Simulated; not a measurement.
# C₂H₂BFN: geometry relaxation

The run: geometry relaxation of C₂H₂BFN, multiplicity 2. Method and program: wB97X-V/def2-SVP, UKS.

Figures and captions count atoms from 1; the log counts them from 0 in places.

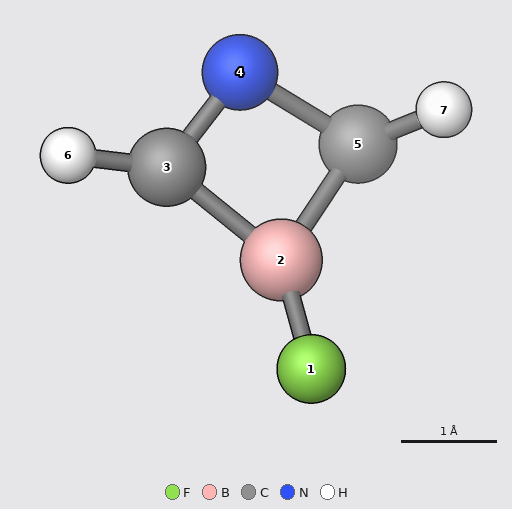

**Figure 1.** The structure as given in the input (ball-and-stick view, seen at a tilt; atoms are numbered from 1 in the order of the input). Bond lengths as drawn: B–C 1.55 to 1.58 Å, B–F 1.31 Å, C–H 1.09 Å and C–N 1.29 to 1.51 Å.

The input
```yaml
crystal:
  periodic: [false, false, false]
  atoms:
    - {symbol: F, position_ang: [0.213200, -1.007300, 1.918400]}
    - {symbol: B, position_ang: [-0.024100, -0.304800, 0.836200]}
    - {symbol: C, position_ang: [0.319000, 1.128500, 0.345800]}
    - {symbol: N, position_ang: [0.303900, 0.728600, -0.881200]}
    - {symbol: C, position_ang: [-0.301700, -0.640600, -0.682300]}
    - {symbol: H, position_ang: [0.656500, 2.120900, 0.633900]}
    - {symbol: H, position_ang: [0.257100, -1.432700, -1.186200]}
basis:
  gaussian:
    orbitals: def2-SVP
hamiltonian:
  xc: {name: wB97X-V}
magnetization:
  spin_polarized: true
  initial_magnetization: 1
relax: {}
```

Run as:
```bash
dft run in.yaml --threads 1 --pin off --max-ram 3480MiB --events-out events.jsonl --progress --plain --runs-dir runs
```

What the program printed
```
The last accepted step is kept in runs//last_step.txt (removed where the run ends without a failure and the disk answers)
Functional definition: wB97X-V
  name "wB97X-V"
  parameter omega = 0.3/bohr
  parameter cx = 0.167
  parameter cx1 = 0.603
  parameter cx2 = 1.194
  parameter css0 = 0.556
  parameter css1 = -0.257
  parameter cos0 = 1.219
  parameter cos1 = -1.850
  parameter b = 6.0
  parameter c = 0.01
  exchange = spin_sum(e_x_unif_sr(omega)*poly(b97_u_x, 1 - cx, cx1, cx2)) + cx*exact_x_sr(omega) + exact_x_lr(omega)
  correlation = spin_sum(e_c_pw_same_spin*poly(b97_u_same, css0, css1))
      + integral(e_c_pw_opposite_spin*poly(b97_u_opposite, cos0, cos1)) + vv10(b, c)
910 factors; integrals over basis functions are off by at most 3.6e-4 eV
240 factors; integrals over basis functions are off by at most 4.2e-7 eV
mean field evaluation 1: about -6977.8200 eV, gradient 2.1e1 eV
mean field evaluation 2: about -6978.6729 eV, gradient 1.9e1 eV
mean field evaluation 4: about -6979.8843 eV, gradient 1.2e0 eV
mean field evaluation 8: about -6979.9434 eV, gradient 9.3e-2 eV
mean field evaluation 16: about -6979.9438 eV, gradient 9.7e-4 eV
mean field -6979.94378954 eV, -256.5082030898 hartree, gradient 7.9e-5 eV, S^2 0.762946; 0 other end points of the search recorded, 0 dependent functions left out
the calculation of the forces begins
reference -6979.94378826 eV, -256.5082030428 hartree; 18, 17 occupied and 62, 63 virtual orbitals, 910 factors
relax step   1: F+E_penalty+E_count = -6979.94378954 eV  Δ(F+E_penalty+E_count) = +0.000e0 eV  max|allowed force component| = 2.107e0 eV/Å  Δτ_max = 0.0000 Å  (38 SCF iters, accepted)
these checks for a lower state are left out or cut short: starts, cluster_reference, orbital_swaps, neighbouring_geometries, increment
910 factors; integrals over basis functions are off by at most 3.7e-4 eV
240 factors; integrals over basis functions are off by at most 4.3e-7 eV
mean field -6980.21364291 eV, -256.5181200183 hartree, gradient 2.1e-5 eV, S^2 0.767636; 0 other end points of the search recorded, 0 dependent functions left out
the calculation of the forces begins
reference -6980.21364160 eV, -256.5181199701 hartree; 18, 17 occupied and 62, 63 virtual orbitals, 910 factors
relax step   2: F+E_penalty+E_count = -6980.21364291 eV  Δ(F+E_penalty+E_count) = -2.699e-1 eV  max|allowed force component| = 1.418e0 eV/Å  Δτ_max = 0.1341 Å  (48 SCF iters, accepted)
these checks for a lower state are left out or cut short: starts, cluster_reference, orbital_swaps, neighbouring_geometries, increment
910 factors; integrals over basis functions are off by at most 3.8e-4 eV
240 factors; integrals over basis functions are off by at most 4.5e-7 eV
mean field evaluation 32: about -6980.3026 eV, gradient 4.1e-1 eV
mean field -6980.34887480 eV, -256.5230896986 hartree, gradient 2.2e-5 eV, S^2 0.777765; 0 other end points of the search recorded, 0 dependent functions left out
the calculation of the forces begins
reference -6980.34887346 eV, -256.5230896492 hartree; 18, 17 occupied and 62, 63 virtual orbitals, 910 factors
relax step   3: F+E_penalty+E_count = -6980.34887480 eV  Δ(F+E_penalty+E_count) = -1.352e-1 eV  max|allowed force component| = 1.860e0 eV/Å  Δτ_max = 0.1922 Å  (44 SCF iters, accepted)
these checks for a lower state are left out or cut short: starts, cluster_reference, orbital_swaps, neighbouring_geometries, increment
910 factors; integrals over basis functions are off by at most 3.7e-4 eV
240 factors; integrals over basis functions are off by at most 4.5e-7 eV
mean field -6980.48097989 eV, -256.5279444710 hartree, gradient 1.5e-5 eV, S^2 0.781898; 0 other end points of the search recorded, 0 dependent functions left out
the calculation of the forces begins
reference -6980.48097855 eV, -256.5279444217 hartree; 18, 17 occupied and 62, 63 virtual orbitals, 910 factors
relax step   4: F+E_penalty+E_count = -6980.48097989 eV  Δ(F+E_penalty+E_count) = -1.321e-1 eV  max|allowed force component| = 1.229e0 eV/Å  Δτ_max = 0.0737 Å  (46 SCF iters, accepted)
these checks for a lower state are left out or cut short: starts, cluster_reference, orbital_swaps, neighbouring_geometries, increment
910 factors; integrals over basis functions are off by at most 3.9e-4 eV
240 factors; integrals over basis functions are off by at most 4.7e-7 eV
mean field -6980.51066948 eV, -256.5290355433 hartree, gradient 1.5e-5 eV, S^2 0.785995; 0 other end points of the search recorded, 0 dependent functions left out
the calculation of the forces begins
reference -6980.51066815 eV, -256.5290354945 hartree; 18, 17 occupied and 62, 63 virtual orbitals, 910 factors
relax step   5: F+E_penalty+E_count = -6980.51066948 eV  Δ(F+E_penalty+E_count) = -2.969e-2 eV  max|allowed force component| = 7.411e-1 eV/Å  Δτ_max = 0.1272 Å  (51 SCF iters, accepted)
these checks for a lower state are left out or cut short: starts, cluster_reference, orbital_swaps, neighbouring_geometries, increment
910 factors; integrals over basis functions are off by at most 3.9e-4 eV
240 factors; integrals over basis functions are off by at most 4.7e-7 eV
mean field -6980.52536470 eV, -256.5295755827 hartree, gradient 2.3e-5 eV, S^2 0.787541; 0 other end points of the search recorded, 0 dependent functions left out
the calculation of the forces begins
reference -6980.52536337 eV, -256.5295755340 hartree; 18, 17 occupied and 62, 63 virtual orbitals, 910 factors
relax step   6: F+E_penalty+E_count = -6980.52536470 eV  Δ(F+E_penalty+E_count) = -1.470e-2 eV  max|allowed force component| = 4.011e-1 eV/Å  Δτ_max = 0.1475 Å  (47 SCF iters, accepted)
these checks for a lower state are left out or cut short: starts, cluster_reference, orbital_swaps, neighbouring_geometries, increment
910 factors; integrals over basis functions are off by at most 3.9e-4 eV
240 factors; integrals over basis functions are off by at most 4.6e-7 eV
mean field evaluation 64: about -6980.5606 eV, gradient 1.9e-3 eV
mean field -6980.56061379 eV, -256.5308709627 hartree, gradient 2.4e-5 eV, S^2 0.788238; 0 other end points of the search recorded, 0 dependent functions left out
the calculation of the forces begins
reference -6980.56061246 eV, -256.5308709140 hartree; 18, 17 occupied and 62, 63 virtual orbitals, 910 factors
relax step   7: F+E_penalty+E_count = -6980.56061379 eV  Δ(F+E_penalty+E_count) = -3.525e-2 eV  max|allowed force component| = 2.181e-1 eV/Å  Δτ_max = 0.1053 Å  (46 SCF iters, accepted)
these checks for a lower state are left out or cut short: starts, cluster_reference, orbital_swaps, neighbouring_geometries, increment
910 factors; integrals over basis functions are off by at most 3.9e-4 eV
240 factors; integrals over basis functions are off by at most 4.6e-7 eV
mean field -6980.56203324 eV, -256.5309231266 hartree, gradient 2.3e-5 eV, S^2 0.787176; 0 other end points of the search recorded, 0 dependent functions left out
the calculation of the forces begins
reference -6980.56203191 eV, -256.5309230779 hartree; 18, 17 occupied and 62, 63 virtual orbitals, 910 factors
relax step   8: F+E_penalty+E_count = -6980.56203324 eV  Δ(F+E_penalty+E_count) = -1.419e-3 eV  max|allowed force component| = 1.053e-1 eV/Å  Δτ_max = 0.0077 Å  (40 SCF iters, accepted)
these checks for a lower state are left out or cut short: starts, cluster_reference, orbital_swaps, neighbouring_geometries, increment
910 factors; integrals over basis functions are off by at most 3.9e-4 eV
240 factors; integrals over basis functions are off by at most 4.6e-7 eV
mean field -6980.56228678 eV, -256.5309324441 hartree, gradient 2.6e-5 eV, S^2 0.787752; 0 other end points of the search recorded, 0 dependent functions left out
the calculation of the forces begins
reference -6980.56228545 eV, -256.5309323953 hartree; 18, 17 occupied and 62, 63 virtual orbitals, 910 factors
relax step   9: F+E_penalty+E_count = -6980.56228678 eV  Δ(F+E_penalty+E_count) = -2.535e-4 eV  max|allowed force component| = 5.157e-2 eV/Å  Δτ_max = 0.0062 Å  (46 SCF iters, accepted)
these checks for a lower state are left out or cut short: starts, cluster_reference, orbital_swaps, neighbouring_geometries, increment
910 factors; integrals over basis functions are off by at most 3.9e-4 eV
240 factors; integrals over basis functions are off by at most 4.6e-7 eV
mean field -6980.56236916 eV, -256.5309354714 hartree, gradient 2.6e-5 eV, S^2 0.787594; 0 other end points of the search recorded, 0 dependent functions left out
the calculation of the forces begins
reference -6980.56236783 eV, -256.5309354227 hartree; 18, 17 occupied and 62, 63 virtual orbitals, 910 factors
relax step  10: F+E_penalty+E_count = -6980.56236916 eV  Δ(F+E_penalty+E_count) = -8.238e-5 eV  max|allowed force component| = 9.343e-3 eV/Å  Δτ_max = 0.0018 Å  (34 SCF iters, accepted)
910 factors; integrals over basis functions are off by at most 3.9e-4 eV
240 factors; integrals over basis functions are off by at most 4.6e-7 eV
mean field evaluation 96: about -6980.5620 eV, gradient 1.4e-1 eV
```

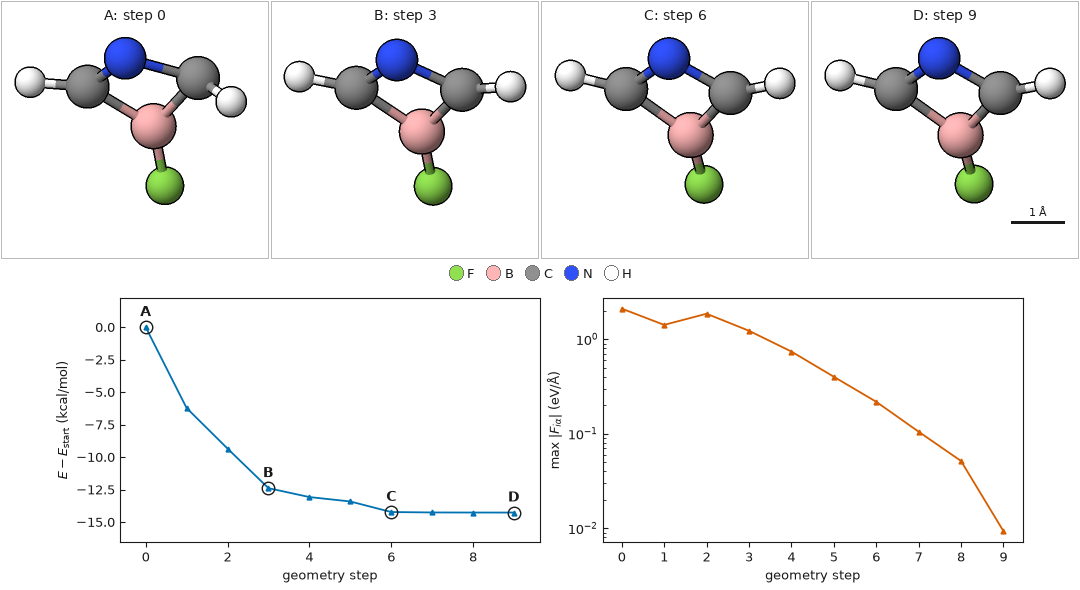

**Figure 2.** Frames of the relaxation (ball-and-stick view, seen at a tilt) above the curves, on which the letters mark them (the first geometry is step 0 here and step 1 in the log).

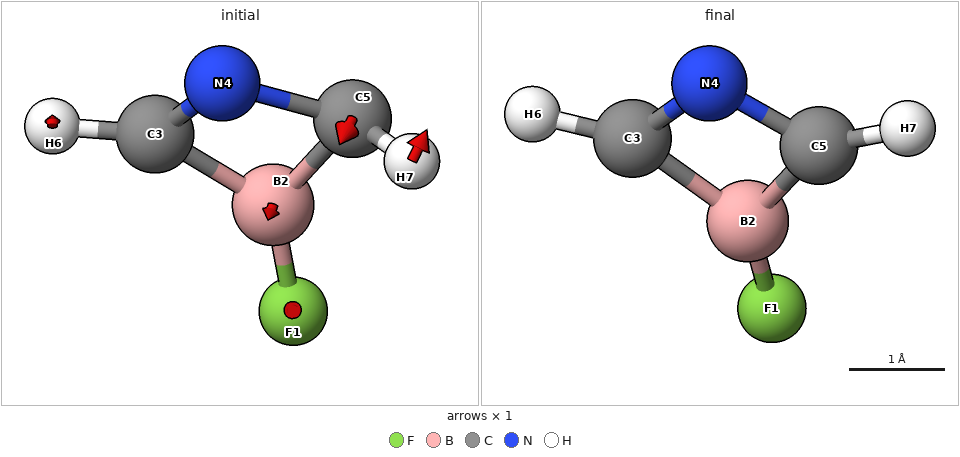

**Figure 3.** Before (left) and after (right) the relaxation, at one scale (ball-and-stick view, seen at a tilt). The red arrows give the displacements, at true length. The largest moves after the best rigid fit, 0.38 Å, are those of C5 and H7. By element the largest moves are H 0.38 Å, C 0.38 Å, F 0.20 Å, B 0.19 Å, N 0.08 Å. Among the contacts that change: N4–C5 1.510 → 1.361 Å, C3–N4 1.291 → 1.361 Å, B2–C3 1.553 → 1.578 Å, C3–H6 1.087 → 1.093 Å. Among the angles that change: B2–C5–H7 120.5° → 147.6°, N4–C5–H7 113.0° → 123.2°, B2–C5–N4 82.2° → 89.2°. After 9 geometry steps the energy has fallen by 14.3 kcal/mol. Largest force component: 2.1 eV/Å at the start, 0.0093 eV/Å at the end. (Atoms are counted from 1 in the order of the input.)

```
mean field -6980.56236916 eV, -256.5309354714 hartree, gradient 2.6e-5 eV, S^2 0.787594; 1 other end points of the search recorded, 0 dependent functions left out
the calculation of the forces begins
reference -6980.56236783 eV, -256.5309354227 hartree; 18, 17 occupied and 62, 63 virtual orbitals, 910 factors
Total energy: -6980.56236783 eV, -256.5309354227 hartree
Atom 0 at     0.061093    -0.971231     2.051526 Å, force    -0.002043    -0.003948     0.006517 eV/Å
Atom 1 at     0.146017    -0.338101     0.905766 Å, force     0.005583     0.007020    -0.009343 eV/Å
Atom 2 at     0.364316     1.130536     0.372874 Å, force    -0.003633    -0.004365     0.004149 eV/Å
Atom 3 at     0.281408     0.660329    -0.901358 Å, force     0.001847     0.002835    -0.001148 eV/Å
Atom 4 at     0.083547    -0.659588    -0.637350 Å, force    -0.003841    -0.006097     0.003707 eV/Å
Atom 5 at     0.525990     2.184865     0.611991 Å, force     0.001377     0.004323    -0.000980 eV/Å
Atom 6 at    -0.038472    -1.414210    -1.418850 Å, force     0.000710     0.000233    -0.002902 eV/Å
Dipole moment:    -0.008523    -0.059913     0.108274 e Å
```

Trajectory as extended XYZ (Å, eV, eV/Å), 10 frames, from step=1 to step=10
```
7
Properties=species:S:1:pos:R:3:forces:R:3 step=1 energy=-6979.94379
F     0.2132   -1.0073    1.9184    0.0283  -0.1597   0.2133
B    -0.0241   -0.3048    0.8362   -0.7452  -0.2071  -0.0609
C     0.3190    1.1285    0.3458   -0.1557   0.3229   0.6853
N     0.3039    0.7286   -0.8812   -0.8060  -1.3845  -1.1531
C    -0.3017   -0.6406   -0.6823    2.1072   1.4687   1.0047
H     0.6565    2.1209    0.6339    0.1788   0.3387   0.1220
H     0.2571   -1.4327   -1.1862   -0.6073  -0.3789  -0.8113
7
Properties=species:S:1:pos:R:3:forces:R:3 step=2 energy=-6980.21364
F     0.1914   -0.9891    1.9732   -0.2071   0.0254   0.1183
B    -0.0309   -0.3025    0.8734    0.2102  -0.5250  -0.0953
C     0.3218    1.1326    0.3530   -0.2175   0.3661   0.1678
N     0.2752    0.7251   -0.8856   -0.3604  -1.2609  -0.2886
C    -0.2084   -0.6571   -0.6480    1.4180   0.8861  -0.1697
H     0.6602    2.1368    0.6302   -0.0492   0.0767   0.0363
H     0.2144   -1.4532   -1.3116   -0.7940   0.4316   0.2313
7
Properties=species:S:1:pos:R:3:forces:R:3 step=3 energy=-6980.34887
F     0.1556   -0.9817    2.0409   -0.0812   0.2409  -0.3622
B     0.0416   -0.3206    0.9003   -0.0466  -0.2124   0.1649
C     0.3220    1.1427    0.3577    0.1517   0.4742   0.1905
N     0.3590    0.6908   -0.8861   -0.5141  -0.9602   0.3662
C    -0.0955   -0.6480   -0.6210    1.1829  -0.7602  -1.8605
H     0.5722    2.1849    0.6279   -0.0888  -0.2968  -0.0905
H     0.0688   -1.4754   -1.4351   -0.6040   1.5145   1.5916
7
Properties=species:S:1:pos:R:3:forces:R:3 step=4 energy=-6980.48098
F     0.1324   -0.9789    2.0435   -0.1448   0.1553  -0.2127
B     0.0555   -0.3255    0.9000    0.2749  -0.2520   0.2554
C     0.3433    1.1372    0.3621   -0.1339   0.4214   0.2329
N     0.3308    0.6820   -0.8872   -0.0930  -0.6002  -0.0083
C    -0.0221   -0.6548   -0.6232    0.3768  -0.4980  -1.2288
H     0.5554    2.1863    0.6206   -0.0324  -0.2027  -0.0626
H     0.0285   -1.4538   -1.4311   -0.2476   0.9762   1.0242
7
Properties=species:S:1:pos:R:3:forces:R:3 step=5 energy=-6980.51067
F     0.0657   -0.8793    2.0860   -0.1221  -0.7411   0.4482
B     0.1473   -0.3664    0.8966    0.1127   0.6404  -0.5052
C     0.3736    1.0983    0.3720    0.0058   0.4452  -0.0749
N     0.2532    0.6776   -0.8984   -0.0296  -0.4380   0.0757
C     0.0637   -0.6725   -0.6537    0.0878   0.0098  -0.1207
H     0.5347    2.1477    0.6457    0.0012  -0.0470  -0.0651
H    -0.0144   -1.4129   -1.4636   -0.0558   0.1307   0.2420
7
Properties=species:S:1:pos:R:3:forces:R:3 step=6 energy=-6980.52537
F     0.0740   -0.9711    2.0527    0.1324   0.0586  -0.0924
B     0.1618   -0.3377    0.9039   -0.4011  -0.0214   0.0754
C     0.3581    1.1339    0.3619    0.1789  -0.1980   0.2893
N     0.3948    0.6364   -0.8984   -0.2312   0.2909  -0.2374
C     0.1118   -0.6687   -0.6364   -0.0048  -0.0589   0.1017
H     0.4529    2.1929    0.6196    0.1200  -0.0090  -0.1326
H    -0.1295   -1.3930   -1.4187    0.2058  -0.0622  -0.0041
7
Properties=species:S:1:pos:R:3:forces:R:3 step=7 energy=-6980.56061
F     0.0666   -0.9712    2.0517    0.0015   0.0423  -0.0859
B     0.1414   -0.3364    0.9032   -0.0078  -0.0789   0.1540
C     0.3614    1.1296    0.3743   -0.0083  -0.0662  -0.1936
N     0.2925    0.6607   -0.9043   -0.0310  -0.1237   0.2181
C     0.0810   -0.6603   -0.6356    0.0317   0.2047  -0.0445
H     0.5222    2.1803    0.6111    0.0271   0.1431   0.0495
H    -0.0412   -1.4101   -1.4158   -0.0132  -0.1215  -0.0977
7
Properties=species:S:1:pos:R:3:forces:R:3 step=8 energy=-6980.56203
F     0.0661   -0.9700    2.0530   -0.0082  -0.0027  -0.0194
B     0.1406   -0.3379    0.9053    0.0131  -0.0186   0.0671
C     0.3610    1.1293    0.3728    0.0056   0.0594   0.0617
N     0.2871    0.6588   -0.8992    0.0077   0.0442  -0.0936
C     0.0803   -0.6589   -0.6363   -0.0184  -0.1053  -0.0534
H     0.5262    2.1830    0.6102    0.0018   0.0197   0.0134
H    -0.0374   -1.4117   -1.4210   -0.0017   0.0032   0.0243
7
Properties=species:S:1:pos:R:3:forces:R:3 step=9 energy=-6980.56229
F     0.0610   -0.9706    2.0512    0.0010  -0.0065   0.0121
B     0.1465   -0.3377    0.9054   -0.0077  -0.0091  -0.0016
C     0.3638    1.1311    0.3738    0.0015  -0.0191  -0.0342
N     0.2812    0.6600   -0.9007   -0.0039  -0.0103   0.0109
C     0.0828   -0.6611   -0.6373    0.0120   0.0516   0.0040
H     0.5267    2.1859    0.6125   -0.0039  -0.0176  -0.0058
H    -0.0381   -1.4151   -1.4203    0.0009   0.0110   0.0146
7
Properties=species:S:1:pos:R:3:forces:R:3 step=10 energy=-6980.56237
F     0.0611   -0.9712    2.0515   -0.0020  -0.0039   0.0065
B     0.1460   -0.3381    0.9058    0.0056   0.0070  -0.0093
C     0.3643    1.1305    0.3729   -0.0036  -0.0044   0.0041
N     0.2814    0.6603   -0.9014    0.0018   0.0028  -0.0011
C     0.0835   -0.6596   -0.6373   -0.0038  -0.0061   0.0037
H     0.5260    2.1849    0.6120    0.0014   0.0043  -0.0010
H    -0.0385   -1.4142   -1.4188    0.0007   0.0002  -0.0029
```

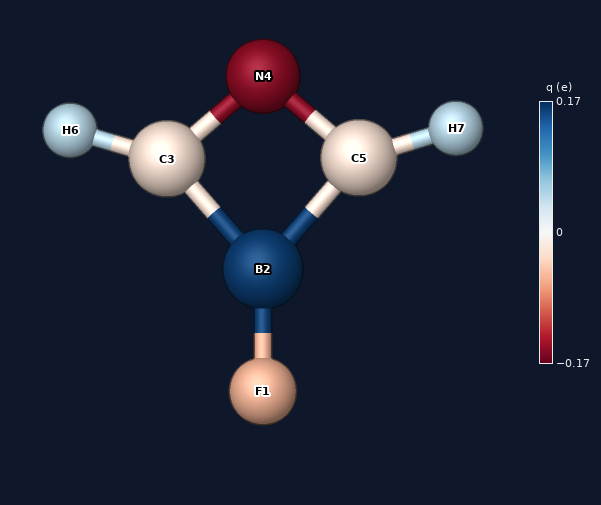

**Figure 4.** Mulliken charges, as the colour of each atom (ball-and-stick view, seen on its broad side; atoms are numbered from 1 in the order of the input). By element: F −0.06, B +0.16, C −0.02, N −0.15 and H +0.05 e.

Key numbers

```csv
quantity,value
outcome,converged
total energy,−256.530935 hartree
basis functions,80
largest force,0.013 eV/Å
⟨S²⟩,0.788
SCF solution under orbital rotations,stable
dipole moment,0.60 D
hardware,"1 thread of Arm Neoverse V1, 112 GiB of memory available, shared host"
wall time,2.6 min
peak memory,0.3 GiB
```
